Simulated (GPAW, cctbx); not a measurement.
# Where the spherical-atom model fails for MgCo₃C

MgCo₃C (space group Pm3̄m, No. 221), with a = 3.784 Å. X-ray intensities were simulated from a density by PBE in GPAW (a 550 eV cutoff and 6 × 6 × 6 k-points), with known thermal motion and noise (60,000 counts for the strongest reflection, and 1 % on top), and then refined in cctbx with spherical atoms, as is usual. The goodness of fit tells how far the misfit exceeds the noise, for three ranges of the data; d is the spacing of the reflecting planes.

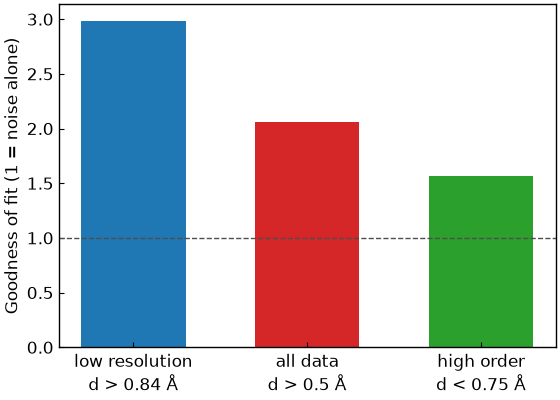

With the low-resolution data alone the goodness of fit is 3.0, with the high-order data 1.6. The misfit shrinks towards high angles but doesn't vanish. In all three fits the displacement parameters stay within 5 % or three standard uncertainties of the true ones.

| data | unique reflections | goodness of fit | R1 (%) |
| --- | --- | --- | --- |
| low resolution | 21 | 2.99 | 0.44 |
| all data | 71 | 2.06 | 0.50 |
| high order | 45 | 1.56 | 0.52 |

The run says nothing on whether this crystal structure is the stable one.

Measured cost of the runs behind these results (MgCo3C), on shared hosts:

| program | run | level | atoms | k-mesh | cutoff | hardware | runs | wall time |
| --- | --- | --- | --- | --- | --- | --- | --- | --- |
| GPAW | SCF and density | PBE, spin-polarised | 5 | 6×6×6 | 550 eV | 4 MPI ranks of Intel Xeon Platinum 8581C at 2.30GHz (Emerald Rapids) | 1 | 15 s |
| cctbx | simulated reflections | – | – | – | – | 1 thread of Intel Xeon Platinum 8581C at 2.30GHz (Emerald Rapids) | 1 | 0.18 s |
| cctbx | refinement | – | – | – | – | 1 thread of Intel Xeon Platinum 8581C at 2.30GHz (Emerald Rapids) | 3 | 0.24 to 0.25 s each |

Each time is that of one step. Some steps read the files of earlier runs, which need not all be listed here.
